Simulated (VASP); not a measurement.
# SnSe monolayer and its bilayer, part 2 of 7

Aim: relax SnSe monolayer, place its levels against the vacuum, then find how two sheets stack and bind.

VASP 6.6.1, plane waves and PAW; the level of theory is named at each step.

So far. Step 2 (Relaxing the monolayer): The run ended after 23 ionic steps, 0.140 eV below its first step, once forces and stress met EDIFFG = -0.015.

### 3. A second relaxation

Level of this step: PBE with D3(BJ); plane waves and PAW (Sn, Se) (VASP).

The plane waves were chosen for the start cell, so the relaxation is repeated from its end.

Input file INCAR:

```
SYSTEM = SnSe
PREC = Normal
ENCUT = 350
EDIFF = 1E-06
NELM = 120
ISMEAR = 0
SIGMA = 0.03
LREAL = .FALSE.
ALGO = Normal
GGA = PE
IVDW = 12
NBANDS = 16
LORBIT = 11
LWAVE = .FALSE.
LCHARG = .FALSE.
KPAR = 4
IBRION = 2
NSW = 30
ISIF = 3
EDIFFG = -0.015
POTIM = 0.4
IDIPOL = 3
LDIPOL = .TRUE.
DIPOL = 0.5 0.5 0.5
LATTICE_CONSTRAINTS = .TRUE. .TRUE. .FALSE.
```

Input file POSCAR:

```
SnSe
1.0
    4.4899724930      0.0000000000      0.0000000000
    0.0000000000      4.2689688995      0.0000000000
    0.0000000000      0.0000000000     22.0000000000
Sn Se
2 2
Direct
    0.0963822206      0.0000000000      0.5652329923
    0.5963822206      0.5000000000      0.4347670077
    0.5236177794      0.5000000000      0.5577094421
    0.0236177794      0.0000000000      0.4422905579
```

Input file KPOINTS:

```
Automatic mesh
0
Gamma
7 7 1
0 0 0
```

The projector-augmented-wave data sets are Sn and Se (PBE family, release 64).

Started as:

```bash
$ mpirun -np 4 vasp_std
```

The log of the run:

```text
[... set-up lines as in an earlier step ...]
 entering main loop
       N       E                     dE             d eps       ncg     rms          rms(c)
DAV:   1     0.116499169887E+03    0.11650E+03   -0.48676E+03   512   0.619E+02
DAV:   2     0.897322849611E+00   -0.11560E+03   -0.11045E+03   744   0.130E+02
DAV:   3    -0.163272703938E+02   -0.17225E+02   -0.17080E+02   688   0.582E+01
DAV:   4    -0.167974199222E+02   -0.47015E+00   -0.46870E+00   632   0.118E+01
DAV:   5    -0.168064820175E+02   -0.90621E-02   -0.90249E-02   648   0.147E+00    0.454E+00
DAV:   6    -0.162939945962E+02    0.51249E+00   -0.10069E+00   696   0.452E+00    0.275E+00
DAV:   7    -0.162677090626E+02    0.26286E-01   -0.28812E-01   736   0.238E+00    0.112E+00
DAV:   8    -0.162573437115E+02    0.10365E-01   -0.34269E-02   712   0.886E-01    0.199E-01
DAV:   9    -0.162538369375E+02    0.35068E-02   -0.59979E-03   720   0.402E-01    0.944E-02
DAV:  10    -0.162519990835E+02    0.18379E-02   -0.15663E-03   712   0.170E-01    0.430E-02
DAV:  11    -0.162512451093E+02    0.75397E-03   -0.11696E-03   704   0.134E-01    0.337E-02
DAV:  12    -0.162522735376E+02   -0.10284E-02   -0.25633E-04   560   0.835E-02    0.163E-02
DAV:  13    -0.162527502986E+02   -0.47676E-03   -0.60408E-05   664   0.427E-02    0.131E-02
DAV:  14    -0.162531799638E+02   -0.42967E-03   -0.40815E-05   672   0.276E-02    0.412E-03
DAV:  15    -0.162533455974E+02   -0.16563E-03   -0.59671E-06   720   0.115E-02    0.251E-03
DAV:  16    -0.162534099573E+02   -0.64360E-04   -0.24035E-06   648   0.512E-03    0.124E-03
DAV:  17    -0.162534324159E+02   -0.22459E-04   -0.73625E-07   544   0.308E-03    0.519E-04
DAV:  18    -0.162534385205E+02   -0.61046E-05   -0.21760E-07   496   0.159E-03    0.366E-04
DAV:  19    -0.162534424420E+02   -0.39216E-05   -0.22449E-07   464   0.144E-03    0.154E-04
DAV:  20    -0.162534432464E+02   -0.80438E-06   -0.28517E-08   608   0.508E-04
   1 F= -.17200945E+02 E0= -.17200945E+02  d E =-.172009E+02
 curvature:   0.00 expect dE= 0.000E+00 dE for cont linesearch  0.000E+00
 trial: gam= 0.00000 g(F)=  0.217E-04 g(S)=  0.473E-05 ort = 0.000E+00 (trialstep = 0.100E+01)
 search vector abs. value=  0.264E-04
 reached required accuracy - stopping structural energy minimisation
```

It took 15 s on 4 MPI ranks of AMD EPYC 9R14 (Zen 4), shared host; peak memory 0.94 GiB; 55 s of CPU time.

From OUTCAR (step 3):

```text
  LATTYP: Found a simple orthorhombic cell.
 ALAT       =     4.2689688995
 B/A-ratio  =     1.0517697830
 C/A-ratio  =     5.1534692611

 Found     16 irreducible k-points:

   dimension x,y,z NGX =    24 NGY =   20 NGZ =  108
   dimension x,y,z NGXF=    48 NGYF=   40 NGZF=  216

   ENCUT  =  350.0 eV  25.72 Ry    5.07 a.u.   6.85  6.51 33.56*2*pi/ulx,y,z

   NELECT =      20.0000    total number of electrons

 E-fermi :  -2.2070

 k-point     1 :       0.0000    0.0000    0.0000
  band No.  band energies     occupation
    ...
      6      -5.3082      2.00000
      7      -5.1960      2.00000
      8      -3.9927      2.00000
      9      -3.9908      2.00000
     10      -2.6731      2.00000
     11      -0.8460      0.00000
     12       0.8321      0.00000
     13       1.2580      0.00000
     14       1.5345      0.00000
     15       1.7839      0.00000
    ...

 k-point     2 :       0.1429    0.0000    0.0000
  band No.  band energies     occupation
    ...
      6      -5.0725      2.00000
      7      -5.0346      2.00000
      8      -3.9253      2.00000
      9      -3.5939      2.00000
     10      -2.8117      2.00000
     11      -0.7271      0.00000
     12       0.5881      0.00000
     13       0.9451      0.00000
     14       1.2423      0.00000
     15       1.6502      0.00000
    ...

 Edisp (eV)   -0.94750

  Total      -0.01849     0.01219     0.01853     0.00000     0.00000     0.00000
  in kB      -0.07025     0.04632     0.07041     0.00000     0.00000     0.00000
  external pressure =        0.02 kB  Pullay stress =        0.00 kB

 POSITION                                       TOTAL-FORCE (eV/Angst)
 -----------------------------------------------------------------------------------
      0.43275      0.00000     12.43513         0.009176      0.000000      0.001679
      2.67774      2.13448      9.56487         0.009176      0.000000     -0.001679
      2.35103      2.13448     12.26961        -0.009176      0.000000      0.010484
      0.10604      0.00000      9.73039        -0.009176      0.000000     -0.010484
 -----------------------------------------------------------------------------------
    total drift:                                0.000419     -0.000000     -0.000000

  FREE ENERGIE OF THE ION-ELECTRON SYSTEM (eV)
  ---------------------------------------------------
  free  energy   TOTEN  =       -17.2009453258 eV

  energy  without entropy=      -17.2009453258  energy(sigma->0) =      -17.20094533

 vacuum level on the upper side and lower side of the slab         1.965         1.965

[... 8 parts as in an earlier step ...]

[... 6 further parts left out ...]
```

CONTCAR:

```
SnSe
   1.00000000000000
     4.4899724929999998    0.0000000000000000    0.0000000000000000
     0.0000000000000000    4.2689688994999999    0.0000000000000000
     0.0000000000000000    0.0000000000000000   22.0000000000000000
  Sn              Se
     2     2
Direct
     0.0963822205999989    0.0000000000000000    0.5652329922999968
     0.5963822205999989    0.5000000000000000    0.4347670077000032
     0.5236177793999985    0.5000000000000000    0.5577094420999984
     0.0236177793999985    0.0000000000000000    0.4422905579000016
```

Little changed from the start: no atom moved by 0.005 Å and no cell edge by 0.1 %.

This step gave:

```
electronic cycles : 20
Fermi energy      : -2.207 eV
```

The start already met the threshold, so nothing moved.

### 4. Vacuum level and density of states

A static run writes the electrostatic potential without exchange and correlation (LVHAR), which is flat in the vacuum and gives the level to count from. The dipole correction cancels the field that unlike faces would set up across the vacuum.

Input file INCAR:

```
SYSTEM = SnSe
PREC = Normal
ENCUT = 350
EDIFF = 1E-06
NELM = 120
ISMEAR = 0
SIGMA = 0.03
LREAL = .FALSE.
ALGO = Fast
GGA = PE
IVDW = 12
NBANDS = 16
LORBIT = 11
LWAVE = .FALSE.
LCHARG = .TRUE.
IDIPOL = 3
LDIPOL = .TRUE.
DIPOL = 0.5 0.5 0.5
LVHAR = .TRUE.
LVACPOTAV = .TRUE.
NEDOS = 1500
LELF = .TRUE.
```

POSCAR is that of step 3.

KPOINTS is that of step 3.

Input file KPOINTS_OPT:

```
Line mode
14
Line-mode
Reciprocal
  0.00000000   0.00000000   0.00000000 GAMMA
 -0.50000000   0.00000000   0.00000000 X

 -0.50000000   0.00000000   0.00000000 X
 -0.50000000  -0.50000000   0.00000000 S

 -0.50000000  -0.50000000   0.00000000 S
  0.00000000  -0.50000000   0.00000000 Y

  0.00000000  -0.50000000   0.00000000 Y
  0.00000000   0.00000000   0.00000000 GAMMA

  0.00000000   0.00000000   0.00000000 GAMMA
 -0.50000000  -0.50000000   0.00000000 S
```

Started as:

```bash
$ mpirun -np 4 vasp_std
```

The log of the run:

```text
[banner, memory and clock lines left out]
running    4 mpi-ranks, on    1 nodes
 distrk:  each k-point on    4 cores,    1 groups
 distr:  one band on    1 cores,    4 groups

 POSCAR found type information on POSCAR SnSe
 POSCAR found :  2 types and       4 ions
 LDA part: xc-table for (Slater+PW92), standard interpolation
 POSCAR, INCAR and KPOINTS ok, starting setup
 FFT: planning ... GRIDC
 FFT: planning ... GRID_SOFT
 FFT: planning ... GRID
 WAVECAR not read
 entering main loop
       N       E                     dE             d eps       ncg     rms          rms(c)
DAV:   1     0.116499169886E+03    0.11650E+03   -0.48676E+03   512   0.619E+02
DAV:   2     0.897322849346E+00   -0.11560E+03   -0.11045E+03   744   0.130E+02
DAV:   3    -0.163272703941E+02   -0.17225E+02   -0.17080E+02   688   0.582E+01
DAV:   4    -0.167974199226E+02   -0.47015E+00   -0.46870E+00   632   0.118E+01
DAV:   5    -0.168064820178E+02   -0.90621E-02   -0.90249E-02   648   0.147E+00    0.454E+00
RMM:   6    -0.162961868114E+02    0.51030E+00   -0.70592E-01   526   0.326E+00    0.270E+00
RMM:   7    -0.162702370749E+02    0.25950E-01   -0.29451E-01   561   0.219E+00    0.115E+00
RMM:   8    -0.162564052831E+02    0.13832E-01   -0.38859E-02   594   0.993E-01    0.183E-01
RMM:   9    -0.162534710988E+02    0.29342E-02   -0.61017E-03   643   0.402E-01    0.100E-01
RMM:  10    -0.162513731256E+02    0.20980E-02   -0.41176E-03   635   0.255E-01    0.717E-02
RMM:  11    -0.162512329040E+02    0.14022E-03   -0.11878E-03   646   0.148E-01    0.373E-02
RMM:  12    -0.162522953032E+02   -0.10624E-02   -0.67743E-04   603   0.106E-01    0.253E-02
RMM:  13    -0.162526818215E+02   -0.38652E-03   -0.14766E-04   631   0.500E-02    0.174E-02
RMM:  14    -0.162532257453E+02   -0.54392E-03   -0.79021E-05   652   0.377E-02    0.843E-03
RMM:  15    -0.162532784230E+02   -0.52678E-04   -0.12450E-05   585   0.147E-02    0.518E-03
RMM:  16    -0.162534098072E+02   -0.13138E-03   -0.94884E-06   623   0.119E-02    0.142E-03
RMM:  17    -0.162534240201E+02   -0.14213E-04   -0.19579E-06   511   0.507E-03    0.621E-04
RMM:  18    -0.162534392833E+02   -0.15263E-04   -0.10555E-06   476   0.322E-03    0.280E-04
RMM:  19    -0.162534406828E+02   -0.13995E-05   -0.25409E-07   389   0.179E-03    0.168E-04
RMM:  20    -0.162534435115E+02   -0.28287E-05   -0.21060E-07   383   0.175E-03    0.116E-04
RMM:  21    -0.162534440623E+02   -0.55076E-06   -0.30483E-08   241   0.125E-03
|                                                                             |
|           W    W    AA    RRRRR   N    N  II  N    N   GGGG   !!!           |
|           W    W   A  A   R    R  NN   N  II  NN   N  G    G  !!!           |
|           W    W  A    A  R    R  N N  N  II  N N  N  G       !!!           |
|           W WW W  AAAAAA  RRRRR   N  N N  II  N  N N  G  GGG   !            |
|           WW  WW  A    A  R   R   N   NN  II  N   NN  G    G                |
|           W    W  A    A  R    R  N    N  II  N    N   GGGG   !!!           |
|                                                                             |
|     Did not find any points to average over, which means that no vacuum     |
|     field-free region was found. Please increase the size of  your cell     |
|     in the dimension of the dipole correction to obtain accurate            |
|     workfunction values.                                                    |
|                                                                             |

   1 F= -.17200946E+02 E0= -.17200946E+02  d E =-.852269E-12
 Start KPOINTS_OPT (optional k-point list driver)
k-point batch [1-16\70]
       N       E                     dE             ncg
DAV:   1    -0.388126713986E+03   -0.33579E+04      512
DAV:   2    -0.202890408491E+04   -0.16408E+04      760
DAV:   3    -0.229382306041E+04   -0.26492E+03      632
DAV:   4    -0.230105901007E+04   -0.72359E+01      712
DAV:   5    -0.230117294884E+04   -0.11394E+00      624
DAV:   6    -0.230117643157E+04   -0.34827E-02      688
DAV:   7    -0.230117650869E+04   -0.77127E-04      664
DAV:   8    -0.230117651216E+04   -0.34694E-05      576
DAV:   9    -0.230117651228E+04   -0.12015E-06      464
[...]
k-point batch [65-70\70]
       N       E                     dE             ncg
DAV:   1     0.867125783498E+03   -0.28676E+04      192
DAV:   2     0.123880094153E+03   -0.74325E+03      240
DAV:   3     0.230168091521E+02   -0.10086E+03      288
DAV:   4     0.203161209011E+02   -0.27007E+01      248
DAV:   5     0.202492306146E+02   -0.66890E-01      256
DAV:   6     0.202467275572E+02   -0.25031E-02      264
DAV:   7     0.202466034381E+02   -0.12412E-03      256
DAV:   8     0.202465967370E+02   -0.67010E-05      248
DAV:   9     0.202465963736E+02   -0.36349E-06      232
```

Run time: 34 s. Hardware: 4 MPI ranks; peak memory 0.69 GiB; 2.1 min of CPU time.

From OUTCAR (step 4):

```text
 Found     16 irreducible k-points:

   NELECT =      20.0000    total number of electrons

 E-fermi :  -2.2506

 k-point     1 :       0.0000    0.0000    0.0000
  band No.  band energies     occupation
    ...
      6      -5.3082      2.00000
      7      -5.1960      2.00000
      8      -3.9926      2.00000
      9      -3.9907      2.00000
     10      -2.6730      2.00000
     11      -0.8459      0.00000
     12       0.8322      0.00000
     13       1.2580      0.00000
     14       1.5342      0.00000
     15       1.7839      0.00000
    ...

 k-point     2 :       0.1429    0.0000    0.0000
  band No.  band energies     occupation
    ...
      6      -5.0725      2.00000
      7      -5.0346      2.00000
      8      -3.9252      2.00000
      9      -3.5938      2.00000
     10      -2.8117      2.00000
     11      -0.7271      0.00000
     12       0.5881      0.00000
     13       0.9452      0.00000
     14       1.2423      0.00000
     15       1.6498      0.00000
    ...

 Edisp (eV)   -0.94750

  Total      -0.01857     0.01211     0.01878     0.00000     0.00000     0.00000
  in kB      -0.07056     0.04601     0.07137     0.00000     0.00000     0.00000
  external pressure =        0.02 kB  Pullay stress =        0.00 kB

 POSITION                                       TOTAL-FORCE (eV/Angst)
 -----------------------------------------------------------------------------------
      0.43275      0.00000     12.43513         0.009179      0.000000      0.001759
      2.67774      2.13448      9.56487         0.009179      0.000000     -0.001759
      2.35103      2.13448     12.26961        -0.009179      0.000000      0.010645
      0.10604      0.00000      9.73039        -0.009179      0.000000     -0.010645
 -----------------------------------------------------------------------------------
    total drift:                                0.000418     -0.000000     -0.000000

  FREE ENERGIE OF THE ION-ELECTRON SYSTEM (eV)
  ---------------------------------------------------
  free  energy   TOTEN  =       -17.2009461417 eV

  energy  without entropy=      -17.2009461417  energy(sigma->0) =      -17.20094614

 vacuum level on the upper side and lower side of the slab         2.118         2.118

[... 11 parts as in an earlier step ...]

[... 5 further parts left out ...]
```

Numbers from this step:

```yaml
electronic_cycles: 21
fermi_energy: -2.251 eV
least_gap_on_mesh_and_path: 1.131 eV
least_direct_gap_on_mesh_and_path: 1.202 eV
vacuum_levels: 2.118, 2.118 eV
ionisation_potentials_of_the_upper_and_lower_face: 4.479, 4.479 eV
electron_affinities_of_the_upper_and_lower_face: 3.348, 3.348 eV
```

Electronic bands along the path, in eV, zero at the valence-band top; v1 is the highest filled band, c1 the lowest empty one:

| point | v4 | v3 | v2 | v1 | c1 | c2 | c3 | c4 |
| --- | --- | --- | --- | --- | --- | --- | --- | --- |
| Γ | -2.83 | -1.63 | -1.63 | -0.31 | 1.52 | 3.19 | 3.62 | 3.89 |
| X | -1.67 | -1.67 | -0.33 | -0.33 | 1.53 | 1.53 | 2.47 | 2.47 |
| S | -3.11 | -3.11 | -1.52 | -1.52 | 3.27 | 3.27 | 4.62 | 4.62 |
| Y | -1.73 | -1.73 | -0.54 | -0.54 | 1.42 | 1.42 | 2.24 | 2.24 |
| Γ | -2.83 | -1.63 | -1.63 | -0.31 | 1.52 | 3.19 | 3.62 | 3.89 |
| S | -3.11 | -3.11 | -1.52 | -1.52 | 3.27 | 3.27 | 4.62 | 4.62 |

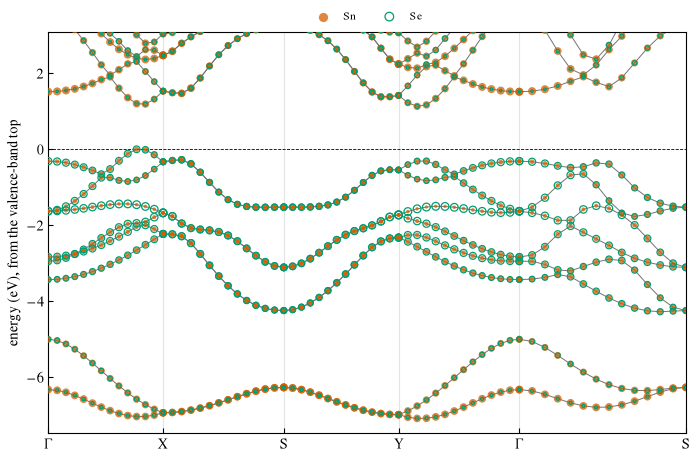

Electronic bands along the path; dots are coloured as in the legend, and their area grows with the weight.

Zero at the Fermi level. Table of planar average of the electrostatic potential by height:

| height (Å) | planar average of the electrostatic potential (eV) |
| --- | --- |
| 0 | 4.37 |
| 1 | 4.37 |
| 2 | 4.37 |
| 3 | 4.37 |
| 4 | 4.37 |
| 5 | 4.37 |
| 6 | 4.37 |
| 7 | 4.34 |
| 8 | 3.81 |
| 9 | -4.21 |
| 10 | -9.05 |
| 11 | 2.34 |
| 12 | -9.05 |
| 13 | -4.21 |
| 14 | 3.81 |
| 15 | 4.34 |
| 16 | 4.37 |
| 17 | 4.37 |
| 18 | 4.37 |
| 19 | 4.37 |
| 20 | 4.37 |
| 21 | 4.37 |

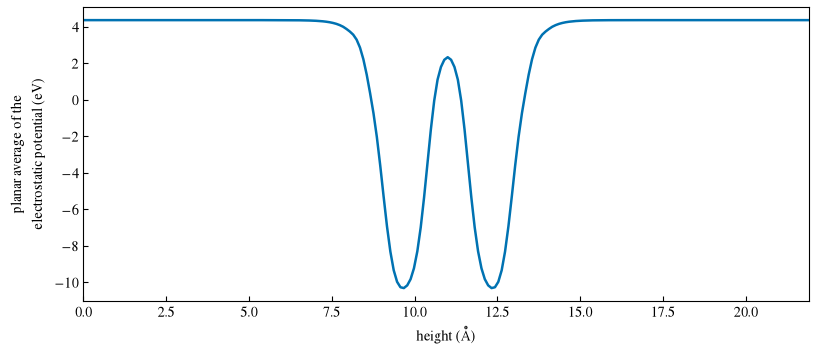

Planar average of the electrostatic potential against height.

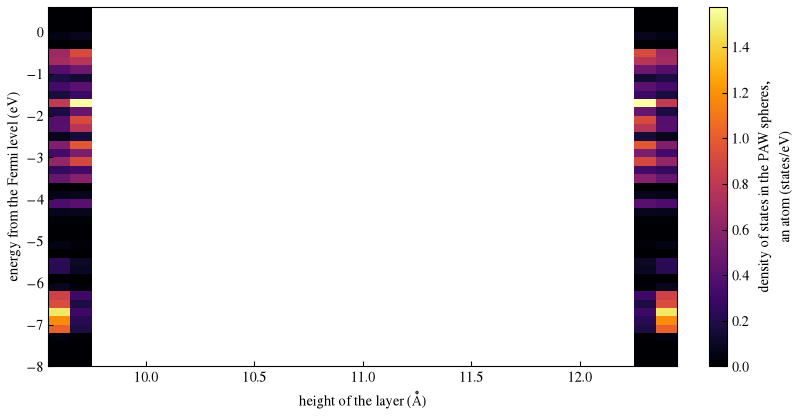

Density of states in the PAW spheres, an atom over height of the layer and energy from the Fermi level.

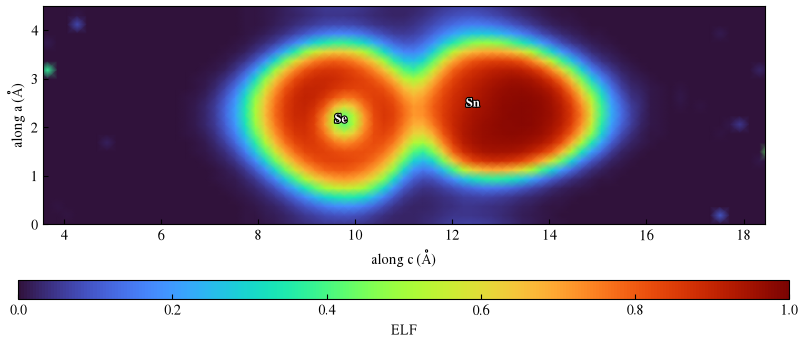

ELF in the ca plane at fractional y = 0.000, with atoms of Sn and Se within 0.2 Å of it. It is the smooth field of the valence electrons, not physical close to the nuclei. The map starts off the cell's origin, so that atoms lie inside it. The far vacuum is left out of the map.

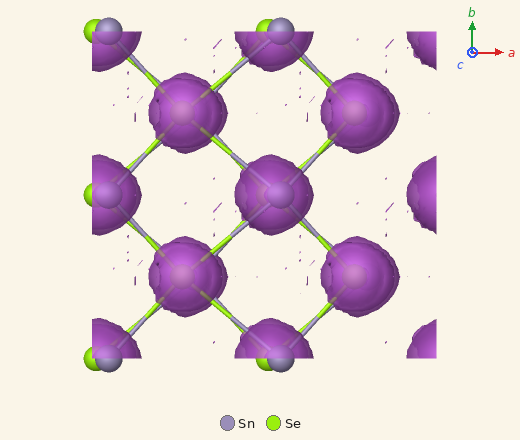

Surface of ELF = 0.85. 2×2×1 cells are drawn.

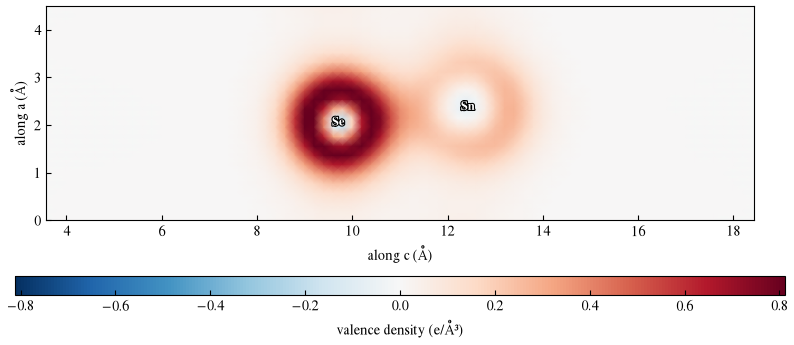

Valence density in the ca plane at fractional y = 0.000, with atoms of Sn and Se within 0.2 Å of it. It is the smooth field of the valence electrons, not physical close to the nuclei. The map starts off the cell's origin, so that atoms lie inside it. The far vacuum is left out of the map.

The map of layer states is cut here 0.5 eV above the Fermi level, so it leaves out the states above that.

The vacuum level lies 4.48 eV above the highest filled level at the upper face; both faces agree, as the slab has next to no dipole.

The program found no field-free point at its default tolerance, but its printed level agrees with the flat part of the planar average.

[end of part 2 of 7]

[Lines on the potential files, build, host, timing and source positions are cut from VASP's logs without a mark.]

[Logs are printed without paths, hosts, clocks, repeated set-up lines and the standing remarks that a program may print on its own settings, such as how far it seeks lower states.]

[Hosts, paths, dates, database ids (printed as entryN), source tags and the programs' standing remarks are cut or masked in the printed files.]

[Runs that stopped without an error message from VASP are left out.]

[In band tables of VASP the shares of atoms and orbitals are scaled to a sum of 1 inside the atoms' spheres.]
